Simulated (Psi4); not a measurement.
**B3LYP/6-31G(d) (spherical functions) run of C4H10O (2-methyl-1-propanol)**

Aim: the energy change on altering one bond length of C4H10O (2-methyl-1-propanol) at B3LYP/6-31G* (spherical functions), from 2 runs. Input form: a Python script.

Program for the calculation: Psi4 1.11.

### 1 The structure to begin with

C4H10O has 15 atoms, charge 0, and is taken as a singlet. As SMILES, `CC(C)CO`. Geometry: relaxed at PBE0-D4/def2-TZVP. This is one conformer, not always the lowest.

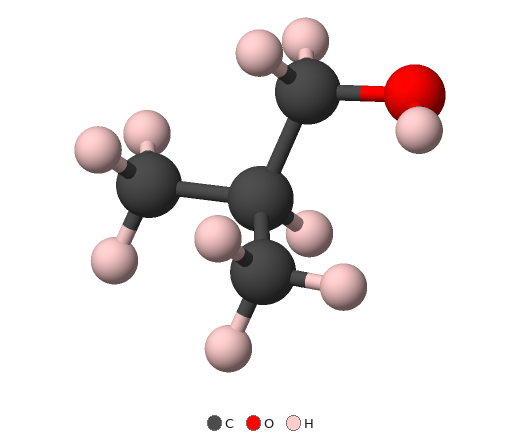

The structure, seen from a chosen angle (carbon dark grey, oxygen red, hydrogen pink).

### 2 A single-point energy at B3LYP/6-31G(d) (spherical functions)

Contents of job.py:

```python
import psi4

psi4.set_memory('1600 MB')
psi4.set_num_threads(1)
psi4.core.set_output_file('psi4.out', False)

m = psi4.geometry("""
0 1
C     -0.894400    -0.093100     1.101200
C      0.344700     0.123400     0.245900
C      1.128800    -1.169000     0.078800
C     -0.012300     0.687300    -1.122400
O     -0.647600     1.946300    -1.078300
H     -1.432100     0.840900     1.285900
H     -0.631200    -0.507000     2.077500
H     -1.582400    -0.796400     0.619200
H      0.983900     0.863600     0.742600
H      2.031500    -1.015500    -0.518300
H      0.523400    -1.931600    -0.421700
H      1.433000    -1.573600     1.046800
H      0.899800     0.836400    -1.706300
H     -0.629200    -0.045900    -1.666100
H     -1.515900     1.834100    -0.684800
units angstrom
symmetry c1
""")

psi4.set_options({
    'basis': '6-31G*',
    'puream': True,
    'e_convergence': 1e-09,
    'd_convergence': 1e-08,
    'scf_type': 'pk',
    'dft_radial_points': 99,
    'dft_spherical_points': 590,
})

e_tot = psi4.energy("b3lyp")
print(f'b3lyp energy: {e_tot:.10f} Eh')
```

Command:

```sh
$ python job.py
```

psi4.out:

```text
[...]
  Running in c1 symmetry.
[...]
  Nuclear repulsion =  193.835868581027654
[...]
  Multiplicity = 1
[...]
  Nalpha       = 21
  Nbeta        = 21
[...]
    Number of basis functions: 90
[...]
   @RKS iter   1:  -233.23091170502357   -2.59279e-01   1.01566e-02 DIIS/ADIIS
[...]
   @RKS iter  11:  -233.65803511701316   -1.48077e-11   8.75872e-09 DIIS
[...]
    Orbital Energies [Eh]
    ---------------------
    Doubly Occupied:
       1A    -19.130328     2A    -10.214505     3A    -10.177576
       4A    -10.168997     5A    -10.166186     6A     -1.014791
       7A     -0.801734     8A     -0.689513     9A     -0.670441
      10A     -0.567770    11A     -0.512263    12A     -0.453657
      13A     -0.443276    14A     -0.428740    15A     -0.390559
      16A     -0.379714    17A     -0.368593    18A     -0.338145
      19A     -0.334071    20A     -0.313624    21A     -0.259413
[...]
  @RKS Final Energy:  -233.65803511701316
   => Energetics <=
    Nuclear Repulsion Energy =            193.8358685810276540
    One-Electron Energy =                -699.4971269688684288
    Two-Electron Energy =                 299.6169787313380652
    DFT Exchange-Correlation Energy =     -27.6137554605104150
    Empirical Dispersion Energy =           0.0000000000000000
    VV10 Nonlocal Energy =                  0.0000000000000000
    Total Energy =                       -233.6580351170131564
[...]
 Multipole Moments:
 ------------------------------------------------------------------------------------
     Multipole            Electronic (a.u.)      Nuclear  (a.u.)        Total (a.u.)
 ------------------------------------------------------------------------------------
 L = 1.  Multiply by 2.5417464519 to convert [e a0] to [Debye]
 Dipole X            :         -0.7453187            0.5126918           -0.2326269
 Dipole Y            :          3.9419421           -4.4574226           -0.5154805
 Dipole Z            :         -2.0535590            2.3450640            0.2915050
 Magnitude           :                                                    0.6362473
[...]
```

Standard output:

```text
b3lyp energy: -233.6580351170 Eh
```

Run time: 19 s. Hardware: 1 thread of AMD EPYC 9R45 (Zen 5), shared host; peak memory 1 GiB.

### 3 The distorted shape: energy and gradient at B3LYP/6-31G(d) (spherical functions)

Contents of job.py:

```python
import psi4

psi4.set_memory('1600 MB')
psi4.set_num_threads(1)
psi4.core.set_output_file('psi4.out', False)

m = psi4.geometry("""
0 1
C     -3.13969492    -1.85449785     0.95459137
C     -0.79813528    -1.44537214    -0.66169138
C      0.68359898    -3.88765419    -0.97746462
C     -1.47276750    -0.37975558    -3.24740364
O     -2.67331051     1.99940961    -3.16406672
H     -4.15580066    -0.08949365     1.30362379
H     -2.64231900    -2.63665549     2.79953099
H     -4.43982649    -3.18354223     0.04374338
H      1.85930153     1.63196748     1.40331062
H      2.38945475    -3.59758123    -2.10582009
H     -0.46044122    -5.32875933    -1.92327254
H      1.25845366    -4.65223738     0.85179027
H      0.25085169    -0.09799742    -4.35081472
H     -2.63853955    -1.76530278    -4.27484773
H     -4.31415970     1.78738234    -2.42045949
units bohr
symmetry c1
no_reorient
no_com
""")

psi4.set_options({
    'basis': '6-31G*',
    'puream': True,
    'e_convergence': 1e-09,
    'd_convergence': 1e-08,
    'scf_type': 'pk',
    'dft_radial_points': 99,
    'dft_spherical_points': 590,
})

E, wfn = psi4.gradient("b3lyp", molecule=m, return_wfn=True)
print('gradient / Eh bohr^-1')
print(E.np.round(6))
print(f'energy = {wfn.energy():.10f} Eh')
for k, v in sorted(psi4.core.scalar_variables().items()):
    print(f'{k:45s} {v:18.10f}')
```

Command:

```sh
$ python job.py
```

psi4.out (excerpt; [...] marks lines left out):

```text
[...]
  Running in c1 symmetry.
[...]
  Nuclear repulsion =  189.948552757312768
[...]
  Multiplicity = 1
[...]
  Nalpha       = 21
  Nbeta        = 21
[...]
    Number of basis functions: 90
[...]
   @RKS iter   1:  -232.84232881777359   -1.45152e-01   1.13412e-02 DIIS/ADIIS
[...]
   @RKS iter  13:  -233.49423245175205   -3.46745e-12   2.62989e-09 DIIS
[...]
    Orbital Energies [Eh]
    ---------------------
    Doubly Occupied:
       1A    -19.138629     2A    -10.245163     3A    -10.234098
       4A    -10.188599     5A    -10.184988     6A     -1.023905
       7A     -0.813774     8A     -0.706944     9A     -0.686532
      10A     -0.561354    11A     -0.510602    12A     -0.465134
      13A     -0.457812    14A     -0.437250    15A     -0.406804
      16A     -0.393815    17A     -0.382633    18A     -0.357350
      19A     -0.329599    20A     -0.272592    21A     -0.223325
[...]
  @RKS Final Energy:  -233.49423245175205
   => Energetics <=
    Nuclear Repulsion Energy =            189.9485527573127683
    One-Electron Energy =                -691.1131860679731744
    Two-Electron Energy =                 295.1192060240062460
    DFT Exchange-Correlation Energy =     -27.4488051650979088
    Empirical Dispersion Energy =           0.0000000000000000
    VV10 Nonlocal Energy =                  0.0000000000000000
    Total Energy =                       -233.4942324517520547
[...]
 Multipole Moments:
[...]
  -Total Gradient:
     Atom            X                  Y                   Z
    ------   -----------------  -----------------  -----------------
       1       -0.013105997520    -0.016424499205    -0.014791681674
       2        0.005517520351     0.011993611537     0.005376437800
       3       -0.015335538855    -0.013651039447    -0.011560534619
       4       -0.015642117108    -0.022387268283    -0.009990321138
       5       -0.003476771488    -0.003653752775     0.007726010830
       6        0.001391487504    -0.000856273852     0.000231991966
       7        0.000437784852     0.001080988738    -0.001268861761
       8        0.000177446845     0.002693774210     0.004630856083
       9        0.027572512135     0.032038411465     0.021314696840
      10       -0.001083964823     0.000563826604     0.001188553147
      11        0.004812831864     0.000880922159     0.001856191673
      12       -0.000377882353     0.001616047194    -0.001025141887
[...]
```

Standard output:

```text
gradient / Eh bohr^-1
[[-0.013106 -0.016424 -0.014792]
 [ 0.005518  0.011994  0.005376]
 [-0.015336 -0.013651 -0.011561]
 [-0.015642 -0.022387 -0.00999 ]
 [-0.003477 -0.003654  0.007726]
 [ 0.001391 -0.000856  0.000232]
 [ 0.000438  0.001081 -0.001269]
 [ 0.000177  0.002694  0.004631]
 [ 0.027573  0.032038  0.021315]
 [-0.001084  0.000564  0.001189]
 [ 0.004813  0.000881  0.001856]
 [-0.000378  0.001616 -0.001025]
 [-0.000147  0.00012   0.001634]
 [ 0.001326  0.005395 -0.001771]
 [ 0.007931  0.000588 -0.003547]]
energy = -233.4942324518 Eh
CURRENT ENERGY                                   -233.4942324518
CURRENT REFERENCE ENERGY                         -233.4942324518
DD SOLVATION ENERGY                                 0.0000000000
DFT FUNCTIONAL TOTAL ENERGY                      -233.4942324518
DFT TOTAL ENERGY                                 -233.4942324518
DFT VV10 ENERGY                                     0.0000000000
DFT XC ENERGY                                     -27.4488051651
GRID ELECTRONS ALPHA                               21.0000007492
GRID ELECTRONS BETA                                21.0000007492
GRID ELECTRONS TOTAL                               42.0000014984
NUCLEAR REPULSION ENERGY                          189.9485527573
ONE-ELECTRON ENERGY                              -691.1131860680
PCM POLARIZATION ENERGY                             0.0000000000
PE ENERGY                                           0.0000000000
SCF ITERATION ENERGY                             -233.4942324518
SCF ITERATIONS                                     13.0000000000
SCF TOTAL ENERGY                                 -233.4942324518
TWO-ELECTRON ENERGY                               295.1192060240
XC GRID RADIAL POINTS                              99.0000000000
XC GRID SPHERICAL POINTS                          590.0000000000
XC GRID TOTAL POINTS                           814508.0000000000
```

It took 26 s on 1 thread of AMD EPYC 9R45 (Zen 5), shared host; peak memory 1 GiB.

### 4 Summary of results

Level: B3LYP/6-31G* (spherical functions).

| quantity | value |
| --- | --- |
| first shape: total energy | -233.65804 Eh |
| first shape: dipole moment | 1.62 D |
| first shape: HOMO energy | -7.06 eV |
| first shape: LUMO energy | 1.97 eV |
| first shape: HOMO–LUMO gap | 9.03 eV |
| distorted shape: total energy | -233.49423 Eh |
| distorted shape: dipole moment | 3.55 D |
| distorted shape: HOMO energy | -6.08 eV |
| distorted shape: LUMO energy | -2.48 eV |
| distorted shape: HOMO–LUMO gap | 3.60 eV |
| distorted shape: largest force on an atom | 2.434 eV/Å |
| energy change with the C2–H9 bond stretched from 1.097 to 2.413 Å | 4.457 eV |

**Reading.** One bond (distorted shape) is far stretched, which a spin-restricted single reference describes badly; a broken-symmetry solution may lie lower. With the C2–H9 bond stretched from 1.097 to 2.413 Å the energy rises by 4.46 eV (103 kcal/mol). The first shape isn't relaxed at this level, so the change isn't measured from a minimum. A restricted reference can't describe the breaking bond well at this length.
